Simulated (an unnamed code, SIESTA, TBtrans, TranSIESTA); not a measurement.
# 4 layers of Li in Nb(100), on the host's in-plane sites (relaxed at zero bias, lead layers held): electron transport, part 3 of 5

A study of how the conductance of 4 layers of Li in Nb(100), on the host's in-plane sites (relaxed at zero bias, lead layers held) changes with the level of theory. The current runs along the third cell vector; the first and last atoms are layers of the leads.

SIESTA 5.4.2, the unnamed code, TranSIESTA 5.4.2 and TBtrans 5.4.2; PBE, numerical atomic orbitals (DZP), PseudoDojo norm-conserving files converted to PSML; other levels are named step by step (the session's first sound run).

So far, transmission at the Fermi level: step 3 (the same cell by plane waves) 0.584.

## (5) The junction at zero bias, case PBE, DZP

This step: PBE, numerical atomic orbitals (DZP), PseudoDojo norm-conserving files converted to PSML; open system by non-equilibrium Green functions (TranSIESTA 5.4.2).

System of this step: 4 layers of Li in Nb(100), on the host's in-plane sites as built, then relaxed. The cell holds 16 atoms: 12 Nb and 4 Li. Cell: a = 3.320 Å, b = 3.320 Å, c = 27.306 Å, α = 90.0°, β = 90.0°, γ = 90.0°. Regions: left electrode layer, 4 atoms (4 Nb); scattering region, 8 atoms (4 Nb and 4 Li); right electrode layer, 4 atoms (4 Nb). The structure's axis is c.

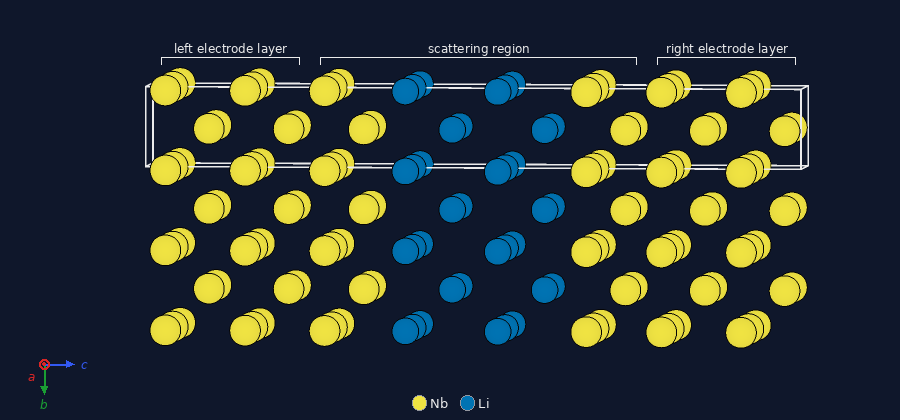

The cell of this step (niobium yellow, lithium blue). 2×3×1 cells are drawn. Some periodic images of atoms are drawn too.

The scattering region is made self-consistent with the leads attached; the density comes from a contour in the complex plane, and the charge is free to flow in or out.

DEV.fdf

```
SystemLabel DEV
NumberOfAtoms 16
NumberOfSpecies 2
%block ChemicalSpeciesLabel
  1 41 Nb
  2 3 Li
%endblock ChemicalSpeciesLabel
LatticeConstant 1.0 Ang
%block LatticeVectors
  3.320000 0.000000 0.000000
  0.000000 3.320000 0.000000
  0.000000 0.000000 27.306338
%endblock LatticeVectors
AtomicCoordinatesFormat Ang
%block AtomicCoordinatesAndAtomicSpecies
  0.000000 0.000000 0.830000 1
  1.660000 1.660000 2.490000 1
  0.000000 0.000000 4.150000 1
  1.660000 1.660000 5.810000 1
  -0.000001 -0.000000 7.463041 1
  1.660000 1.660000 8.942204 1
  -0.000001 -0.000001 10.828860 2
  1.659999 1.660000 12.629144 2
  0.000003 0.000002 14.677057 2
  1.659999 1.660001 16.477472 2
  -0.000001 -0.000000 18.364090 1
  1.659999 1.660000 19.843567 1
  0.000000 0.000000 21.496338 1
  1.660000 1.660000 23.156338 1
  0.000000 0.000000 24.816338 1
  1.660000 1.660000 26.476338 1
%endblock AtomicCoordinatesAndAtomicSpecies
XC.Functional GGA
XC.Authors PBE
PAO.BasisSize DZP
PAO.EnergyShift 0.01 Ry
PAO.SplitNorm 0.15
Mesh.Cutoff 300 Ry
ElectronicTemperature 300 K
Spin non-polarized
MaxSCFIterations 200
SCF.MustConverge true
SCF.DM.Tolerance 0.002
SCF.H.Tolerance 0.03 eV
TS.SCF.DM.Tolerance 0.0001
TS.SCF.H.Tolerance 2.205e-04 Ry
SCF.Mixer.Method Pulay
SCF.Mixer.Weight 0.05
SCF.Mixer.History 10
WriteMullikenPop 1
PAO.Polarization.NonPerturbative true
%block kgrid.MonkhorstPack
  8 0 0 0.0
  0 8 0 0.0
  0 0 2 0.0
%endblock kgrid.MonkhorstPack
%block TS.Elecs
  Left
  Right
%endblock TS.Elecs
%block TS.Elec.Left
  HS ELEC.TSHS
  DM-init bulk
  chemical-potential Left
  semi-inf-direction -A3
  electrode-position 1
  bulk true
  Eta 0.0001 eV
  Out-of-core true
  tbt.Out-of-core false
%endblock TS.Elec.Left
%block TS.Elec.Right
  HS ELEC.TSHS
  DM-init bulk
  chemical-potential Right
  semi-inf-direction +A3
  electrode-position end -1
  bulk true
  Eta 0.0001 eV
  Out-of-core true
  tbt.Out-of-core false
%endblock TS.Elec.Right
%block TS.ChemPots
  Left
  Right
%endblock TS.ChemPots
%block TS.ChemPot.Left
  mu V/2
  contour.eq
    begin
      C-Left
      T-Left
    end
%endblock TS.ChemPot.Left
%block TS.Contour.C-Left
  part circle
  from -80.0 eV + V/2 to -10 kT + V/2
  points 40
  method g-legendre
%endblock TS.Contour.C-Left
%block TS.Contour.T-Left
  part tail
  from prev to inf
  points 10
  method g-fermi
%endblock TS.Contour.T-Left
%block TS.ChemPot.Right
  mu -V/2
  contour.eq
    begin
      C-Right
      T-Right
    end
%endblock TS.ChemPot.Right
%block TS.Contour.C-Right
  part circle
  from -80.0 eV - V/2 to -10 kT - V/2
  points 40
  method g-legendre
%endblock TS.Contour.C-Right
%block TS.Contour.T-Right
  part tail
  from prev to inf
  points 10
  method g-fermi
%endblock TS.Contour.T-Right
TS.Elecs.Neglect.Principal true
TS.Contours.Eq.Pole 2.5 eV
%block TS.Contours.nEq
  neq
%endblock TS.Contours.nEq
%block TS.Contour.nEq.neq
  part line
  from -|V|/2 - 5 kT to |V|/2 + 5 kT
  delta 0.02 eV
  method mid-rule
%endblock TS.Contour.nEq.neq
Diag.ParallelOverK true
SaveElectrostaticPotential true
DM.UseSaveDM true
SolutionMethod transiesta
TS.Voltage 0 eV
TS.SCF.dQ.Converge false
TS.Contours.nEq.Eta 0.005 eV
```

Started as:

```
OMP_NUM_THREADS=1 mpirun -n 4 siesta DEV.fdf > dzp.scf0.out
```

The program printed:

```text
[set-up: chosen lines alone; mixer, timer, moment and ruler lines and repeats of a warning are left out throughout]
                           *  WELCOME TO SIESTA  *
reinit: Reading from file DEV.fdf
reinit: System Label: DEV
Semicore shell(s) with  8 electrons included in the valence for Nb
Semicore shell(s) with  2 electrons included in the valence for Li
# WARNING: This information might be incomplete!
siesta: System type = bulk
initatomlists: Number of atoms, orbitals, and projectors:     16   252   248
redata: Spin configuration                          = none
redata: Mesh Cutoff                                 =   300.0000 Ry
redata: Max. number of SCF Iter                     =      200
Total number of electrons:   168.000000
siesta: k-grid: Number of k-points = 77
Electrode: Left has very few k-points in the semi-infinite direction, at least 20 is recommended.
ts: Voltage                                         =    0.0000 Volts
ts: Electronic temperature                          =  300.000000 K
ts: Solution method                                 =    BTD
ts:           >> Electrodes <<
ts: >> Left
ts:   Semi-infinite direction for electrode         = negative wrt. E3
ts:   Chemical shift                                =    0.000000 eV
ts:   Electronic temperature                        =  300.000000 K
ts:   Bulk H, S in electrode region                 =    T
ts: >> Right
ts:   Semi-infinite direction for electrode         = positive wrt. E3
ts:   Chemical shift                                =    0.000000 eV
ts:   Electronic temperature                        =  300.000000 K
ts:   Bulk H, S in electrode region                 =    T
ts:            >> Residual contour <<
ts:    Number of poles                              =   16
ts:          >> Equilibrium contour <<
 Left principal cell is perfect!
 Right principal cell is perfect!
Attempting to read DM, EDM from TSDE file... Failed...
Attempting to read DM from file... Failed...
transiesta: Initialization run using siesta
InitMesh: MESH = 36 x 36 x 288 = 373248
InitMesh: Mesh cutoff (required, used) =   300.000   307.440 Ry
[...]
iscf     Eharris(eV)        E_KS(eV)     FreeEng(eV)     dDmax    Ef(eV) dHmax(eV)
   scf:    1   -19997.264061   -20758.219323   -20758.270327  0.628602 -3.389049235.294989
   scf:    2    -4084.440209   -16129.982188   -16130.006862  1.628086  0.797040883.833108
   scf:    3   -22330.305382   -20902.602637   -20902.630023  1.573102 -3.134391169.920119
   scf:    4   -21060.815367   -21099.359195   -21099.389160  0.259663 -3.292363 18.827159
   scf:    5   -21103.958960   -21103.790978   -21103.819107  0.066891 -3.307340 13.447118
   scf:    6   -21103.976211   -21104.231927   -21104.260824  0.032153 -3.354106 13.214678
   scf:    7   -21082.810209   -21099.755728   -21099.800164  0.249017 -3.850638 38.430872
   scf:    8   -21080.443852   -21104.296142   -21104.333772  0.079888 -3.665654 31.295202
   scf:    9   -21062.690243   -21087.358369   -21087.394749  0.135928 -3.952683 66.000339
   scf:   10   -21100.854383   -21094.420317   -21094.459894  0.017551 -4.012326 54.906404
   scf:   11   -21116.113839   -21110.155284   -21110.203343  0.058665 -4.212508 11.427369
   scf:   12   -21105.857711   -21109.691984   -21109.742783  0.071925 -4.182641 11.460541
   scf:   13   -21081.694749   -21101.917775   -21101.959879  0.120071 -4.273991 30.145525
   scf:   14   -21114.459260   -21111.137668   -21111.187875  0.067690 -4.289910  7.351929
   scf:   15   -21110.340579   -21111.380474   -21111.433320  0.031137 -4.309493  5.021343
   scf:   16   -21111.543283   -21111.467508   -21111.520296  0.002736 -4.307545  3.842262
   scf:   17   -21111.531238   -21111.589336   -21111.641532  0.010998 -4.299764  0.929890
   scf:   18   -21111.418678   -21111.546139   -21111.598758  0.007696 -4.314811  2.469145
   scf:   19   -21111.593911   -21111.594980   -21111.647306  0.005354 -4.314581  0.135052
   scf:   20   -21111.581370   -21111.590323   -21111.642536  0.001719 -4.317084  0.843528
   scf:   21   -21111.594708   -21111.595239   -21111.647534  0.002124 -4.327772  0.047427
   scf:   22   -21111.595198   -21111.595224   -21111.647513  0.000222 -4.328593  0.074922
   scf:   23   -21111.595254   -21111.595302   -21111.647558  0.000316 -4.329108  0.062144
   scf:   24   -21111.595330   -21111.595321   -21111.647576  0.000145 -4.329734  0.027888
SCF Convergence by DM+H criterion
max |DM_out - DM_in|         :     0.0001454672
max |H_out - H_in|      (eV) :     0.0278882639
SCF cycle converged after 24 iterations
[...]
*  WELCOME TO TRANSIESTA  *
[...]
transiesta: Initializing bulk DM in electrodes.
[...]
transiesta: Charge distribution, target =    168.00000
Total charge                  [Q]  :    167.91720
Device                        [D]  :     62.30205
Left                          [E1] :    50.25029
Left                 / device [C1] :     1.68228
Right                         [E2] :    50.25029
Right                / device [C2] :     1.68258
Other                         [O]  :      1.74971
Excess charge                [dQ]  : -8.28001E-02
[... further lines left out ...]
ts-q:    62.787    50.250     1.497    50.250     1.493  0.273E-01
ts-scf:   21   -26698.019091   -26701.046862   -26701.046862  0.028354 -4.329734  0.336903
ts-q:    62.779    50.250     1.472    50.250     1.476 -0.235E-01
ts-scf:   22   -26699.213934   -26700.125651   -26700.125651  0.008478 -4.329734  0.267460
ts-q:    62.780    50.250     1.481    50.250     1.481 -0.736E-02
ts-scf:   23   -26700.783706   -26700.458383   -26700.458383  0.003182 -4.329734  0.051725
ts-q:    62.784    50.250     1.486    50.250     1.486  0.695E-02
ts-scf:   24   -26700.877036   -26700.670813   -26700.670813  0.002278 -4.329734  0.074905
ts-q:    62.784    50.250     1.487    50.250     1.485  0.606E-02
ts-scf:   25   -26700.680297   -26700.675420   -26700.675420  0.000614 -4.329734  0.122950
ts-q:    62.780    50.250     1.482    50.250     1.482 -0.521E-02
ts-scf:   26   -26700.340604   -26700.506172   -26700.506172  0.001494 -4.329734  0.038666
ts-q:    62.780    50.250     1.482    50.250     1.483 -0.428E-02
ts-scf:   27   -26700.540948   -26700.523739   -26700.523739  0.000249 -4.329734  0.048139
ts-q:    62.781    50.250     1.483    50.250     1.483 -0.195E-02
ts-scf:   28   -26700.617350   -26700.570997   -26700.570997  0.000370 -4.329734  0.011756
ts-q:    62.781    50.250     1.483    50.250     1.483 -0.331E-02
ts-scf:   29   -26700.532525   -26700.551512   -26700.551512  0.000566 -4.329734  0.018288
ts-q:    62.782    50.250     1.484    50.250     1.484 -0.862E-04
ts-scf:   30   -26700.645748   -26700.599257   -26700.599257  0.000368 -4.329734  0.021884
ts-q:    62.782    50.250     1.483    50.250     1.483 -0.191E-02
ts-scf:   31   -26700.549200   -26700.573890   -26700.573890  0.000289 -4.329734  0.001903
ts-q:    62.782    50.250     1.483    50.250     1.483 -0.188E-02
ts-scf:   32   -26700.573157   -26700.573530   -26700.573530  0.000074 -4.329734  0.001118
SCF Convergence by DM+H criterion
max |DM_out - DM_in|         :     0.0000744146
max |H_out - H_in|      (eV) :     0.0011179054
     Q(TS) - Q(dev)          :    -0.0018781199
SCF cycle converged after 32 iterations
[...]
siesta: E_KS(eV) =           -21112.9767
[...]
Max    3.323193    constrained
[...]
Max    1.693560    constrained
[...]
transiesta: Charge distribution, target =    168.00000
Total charge                  [Q]  :    167.99812
Device                        [D]  :     62.78200
Left                          [E1] :    50.25029
Left                 / device [C1] :     1.48286
Right                         [E2] :    50.25029
Right                / device [C2] :     1.48298
Other                         [O]  :      1.74971
Excess charge                [dQ]  : -1.87812E-03
[...]
siesta: Final energy (eV):
siesta:  Band Struct. =   -4712.629881
siesta:       Kinetic =    6464.060775
siesta:       Hartree =   24813.294172
siesta:         Edftu =       0.000000
siesta:       Eso     =       0.000000
siesta:    Ext. field =       0.000000
siesta:         Exch. =   -4128.805930
siesta:         Corr. =    -307.951133
siesta:     Bulk bias =       0.000000
siesta:   Exch.-corr. =   -4436.757063
siesta:  Ion-electron =  -57355.322248
siesta:       Ion-ion =    9401.747651
siesta:       Ekinion =       0.000000
siesta: D3 dispersion =       0.000000
siesta:         Total =  -21112.976714
ts:         E-dN  =       0.000000
ts:     Band Stru =   -1891.474172
ts:       Kinetic =    2547.913427
ts:      Ion-elec =  -59026.771716
ts:         Total =  -26700.573530
siesta:         Fermi =      -4.329734
siesta: Atomic forces (eV/Ang):
siesta:      1    0.000000   -0.000000    0.007095
siesta:      2    0.000000   -0.000001   -0.048296
siesta:      3    0.000003   -0.000015   -0.403430
siesta:      4    0.000053    0.000021    3.302294
siesta:      5   -0.000055   -0.000004   -1.670678
siesta:      6   -0.000003   -0.000001   -1.431214
siesta:      7    0.000001    0.000001    0.026478
siesta:      8    0.000002    0.000000    0.004701
siesta:      9   -0.000004   -0.000001   -0.004459
siesta:     10    0.000003   -0.000000   -0.026589
siesta:     11    0.000001    0.000002    1.433513
siesta:     12   -0.000058   -0.000005    1.693560
siesta:     13    0.000051    0.000021   -3.323193
siesta:     14    0.000005   -0.000015    0.397634
siesta:     15    0.000000   -0.000001    0.049754
siesta:     16    0.000000   -0.000000   -0.007318
siesta: ----------------------------------------
siesta:    Tot   -0.000001    0.000001   -0.000148
[...]
WARNING: BASIS_ENTHALPY and BASIS_HARRIS_ENTHALPY files are deprecated. They will be removed in future releases.
[...]
Mulliken Atomic Populations:
Atom #   charge [q] valence [e]  Species
     1     0.000055   12.999945  Nb
     2     0.002388   12.997612  Nb
     3    -0.002129   13.002129  Nb
     4     0.133114   12.866886  Nb
     5    -0.125275   13.125275  Nb
     6     0.107401   12.892599  Nb
     7    -0.131052    3.131052  Li
     8     0.016402    2.983598  Li
     9     0.016435    2.983565  Li
    10    -0.131035    3.131035  Li
    11     0.107223   12.892777  Nb
    12    -0.125014   13.125014  Nb
    13     0.133004   12.866996  Nb
    14    -0.002091   13.002091  Nb
    15     0.002397   12.997603  Nb
    16     0.000056   12.999944  Nb
--------------------
 Total     0.001878
[...]
Job completed
Job completed
```

This step gave:

| Property | Result |
| --- | --- |
| orbitals | 252 |
| excess charge of the open region | -0.00188 e |

The open region is not held to a fixed charge; it ends 0.0019 electron under neutrality, which is small. The largest force on an atom between the electrode layers and over 3 Å from them is 1.4 eV/Å.

## (6) Transmission at zero bias, case PBE, DZP

This step: PBE, numerical atomic orbitals (DZP), PseudoDojo norm-conserving files converted to PSML; open system by non-equilibrium Green functions (TBtrans 5.4.2).

T(E) comes from the Green function of the saved Hamiltonian with both leads attached, energy by energy.

TBT.fdf

```
TS.Voltage 0 eV
%block TBT.k
  16 0 0 0.0
  0 16 0 0.0
  0 0 1 0.0
%endblock TBT.k
%block TBT.Contour.line
  from -1.02 eV to 1.02 eV
  delta 0.04 eV
  method mid-rule
%endblock TBT.Contour.line
TBT.T.Bulk true
TBT.DOS.Gf true
TBT.T.Eig 0
TBT.Elecs.Eta 0.0001 eV
%include DEV.fdf
```

Started as:

```
OMP_NUM_THREADS=1 mpirun -n 4 tbtrans TBT.fdf > dzp.tbt0.out
```

The program printed:

```text
[set-up: chosen lines alone; mixer, timer, moment and ruler lines and repeats of a warning are left out throughout]
                           *  WELCOME TO TBtrans  *
reinit: Reading from file TBT.fdf
reinit: System Label: DEV
tbt: Number of transport k-points = 130
tbt: Electronic temperature (reference)             =  300.0000 K
tbt: No applied bias
tbt:           >> Electrodes <<
tbt: >> Left
tbt:   Chemical shift                               =    0.000000 eV
tbt:   Electronic temperature                       =  300.000000 K
tbt:   Electrode self-energy imaginary Eta          =  0.1000E-03 eV
tbt: >> Right
tbt:   Chemical shift                               =    0.000000 eV
tbt:   Electronic temperature                       =  300.000000 K
tbt:   Electrode self-energy imaginary Eta          =  0.1000E-03 eV
ts:              >> TBtrans contour <<
 Left principal cell is perfect!
 Right principal cell is perfect!
Region (8): [A]-device
  [ 5 -- 12 ]
  [ 1 -- 4 ]
  [ 5 -- 8 ]
  [ 13 -- 16 ]
  [ 9 -- 12 ]
Region (3): [TRI] device region
tbt: Estimated file size of DEV.TBT.nc: 6.458 MB
[...]
Currents (ensure entire Fermi function window):
Left -> Right, V [V] / I [A]:  0.00000     V /  0.00000     A
Left -> Right, V [V] / P [W]:  0.00000     V /  0.00000     W
```

This step gave:

- transmission at the Fermi level: 0.6129
- open channels of the lead: 2.680
- conductance: 0.6103 G₀
- conductance per area: 4.29e14 S/m²

One spin. Table of transmission by energy, zero at the Fermi level:

| energy (eV) | transmission |
| --- | --- |
| -1.000 | 0.218 |
| -0.840 | 0.331 |
| -0.680 | 0.418 |
| -0.600 | 0.481 |
| -0.520 | 0.379 |
| -0.400 | 0.460 |
| -0.240 | 0.609 |
| -0.080 | 0.614 |
| -0.040 | 0.628 |
| 0.000 | 0.613 |
| 0.080 | 0.595 |
| 0.240 | 0.481 |
| 0.400 | 0.486 |
| 0.520 | 0.461 |
| 0.680 | 0.363 |
| 0.840 | 0.278 |
| 1.000 | 0.136 |

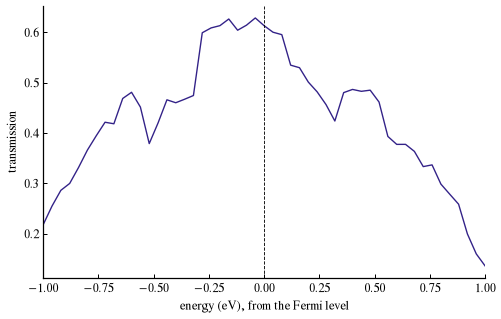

Transmission against energy.

At the mean Fermi level; k in fractions of b1, b2. Transmission by k, the first 40 of 130 rows:

| k1 | k2 | weight | t |
| --- | --- | --- | --- |
| -0.4375 | 0 | 0.007812 | 1.059 |
| -0.375 | 0 | 0.007812 | 0.8476 |
| -0.3125 | 0 | 0.007812 | 0.8943 |
| -0.25 | 0 | 0.007812 | 0.6136 |
| -0.1875 | 0 | 0.007812 | 0.9842 |
| -0.125 | 0 | 0.007812 | 0.09286 |
| -0.0625 | 0 | 0.007812 | 2.69e-4 |
| 0 | 0 | 0.003906 | 1.50e-11 |
| 0.5 | 0 | 0.003906 | 1.122 |
| -0.4375 | 0.0625 | 0.007812 | 1.141 |
| -0.375 | 0.0625 | 0.007812 | 0.8663 |
| -0.3125 | 0.0625 | 0.007812 | 0.8997 |
| -0.25 | 0.0625 | 0.007812 | 0.2859 |
| -0.1875 | 0.0625 | 0.007812 | 0.5411 |
| -0.125 | 0.0625 | 0.007812 | 0.7543 |
| -0.0625 | 0.0625 | 0.007812 | 0.003672 |
| 0 | 0.0625 | 0.007812 | 2.69e-4 |
| 0.0625 | 0.0625 | 0.007812 | 0.003672 |
| 0.125 | 0.0625 | 0.007812 | 0.7543 |
| 0.1875 | 0.0625 | 0.007812 | 0.5411 |
| 0.25 | 0.0625 | 0.007812 | 0.2859 |
| 0.3125 | 0.0625 | 0.007812 | 0.8997 |
| 0.375 | 0.0625 | 0.007812 | 0.8663 |
| 0.4375 | 0.0625 | 0.007812 | 1.141 |
| 0.5 | 0.0625 | 0.007812 | 1.469 |
| -0.4375 | 0.125 | 0.007812 | 1.065 |
| -0.375 | 0.125 | 0.007812 | 0.9819 |
| -0.3125 | 0.125 | 0.007812 | 0.9842 |
| -0.25 | 0.125 | 0.007812 | 0.001551 |
| -0.1875 | 0.125 | 0.007812 | 0.03439 |
| -0.125 | 0.125 | 0.007812 | 0.8512 |
| -0.0625 | 0.125 | 0.007812 | 0.7543 |
| 0 | 0.125 | 0.007812 | 0.09286 |
| 0.0625 | 0.125 | 0.007812 | 0.7543 |
| 0.125 | 0.125 | 0.007812 | 0.8512 |
| 0.1875 | 0.125 | 0.007812 | 0.03439 |
| 0.25 | 0.125 | 0.007812 | 0.001551 |
| 0.3125 | 0.125 | 0.007812 | 0.9842 |
| 0.375 | 0.125 | 0.007812 | 0.9819 |
| 0.4375 | 0.125 | 0.007812 | 1.065 |

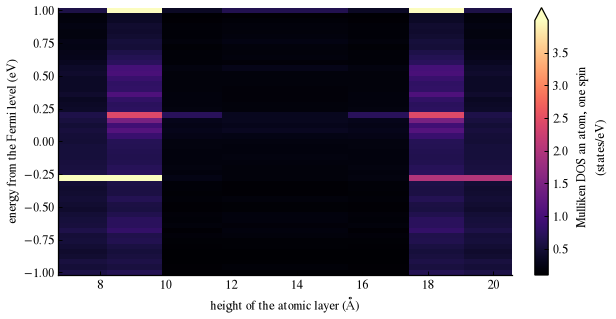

Mulliken DOS an atom, one spin over height of the atomic layer and energy from the Fermi level.

One spin. The open channels of the lead by energy, zero at the Fermi level:

```
energy (eV)  open channels of the lead
     -1.000                       1.92
     -0.920                       1.89
     -0.800                       1.89
     -0.720                       1.92
     -0.600                       1.95
     -0.520                       2.08
     -0.400                       2.67
     -0.320                       2.82
     -0.200                       3.21
     -0.120                       3.00
      0.000                       2.68
      0.120                       2.45
      0.200                       2.26
      0.320                       1.89
      0.400                       1.73
      0.480                       1.63
      0.600                       1.44
      0.720                       1.37
      0.800                       1.37
      0.880                       1.35
      1.000                       1.34
```

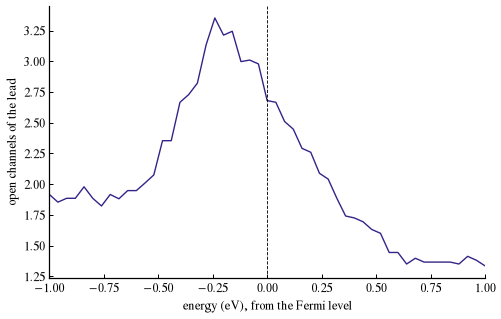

Open channels of the lead, plotted against energy.

The density of states, device has structure finer than the step of the table below, so its rows give means over 0.2 eV, whole bins alone (the curve runs from -1 to 1 eV). Peaks (eV: height): -0.28: 21.8, 0.20: 8.12.

One spin; device region. Table of density of states, device by energy, zero at the Fermi level; means over each step:

| energy (eV) | density of states, device (states/eV) |
| --- | --- |
| -0.8 | 2.66 |
| -0.6 | 3.05 |
| -0.4 | 3.64 |
| -0.2 | 5.99 |
| 0.0 | 3.54 |
| 0.2 | 4.69 |
| 0.4 | 3.22 |
| 0.6 | 2.97 |
| 0.8 | 2.08 |

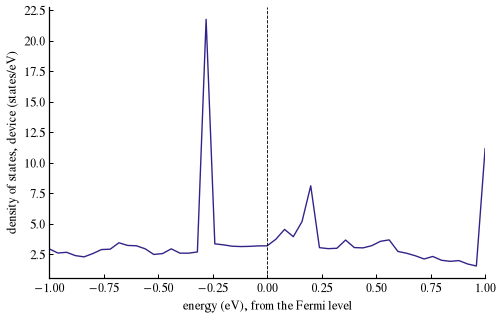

Density of states, device, plotted against energy.

The conductance is 0.610 G0. By hand: With G0 = 2e²/h = 77.48 µS, G = 0.610 × 77.48 µS = 47.3 µS, a resistance of 21.1 kΩ a cell. Per area that is a resistance of 0.00233 Ω µm², or 1.82 fΩ m² once the contact resistance of the lead's 2.759 channels (thermal mean) is taken off.

(Part 3 of 5 ends here.)

[Logs are printed without paths, hosts, clocks, repeated set-up lines and the standing remarks that a program may print on its own settings, such as how far it seeks lower states.]

[Hosts, paths, dates, database ids (printed as entryN), source tags and the programs' standing remarks are cut or masked in the printed files.]

[The hand estimate by Mott's formula is printed only where it lies within 25 % of the full integral.]
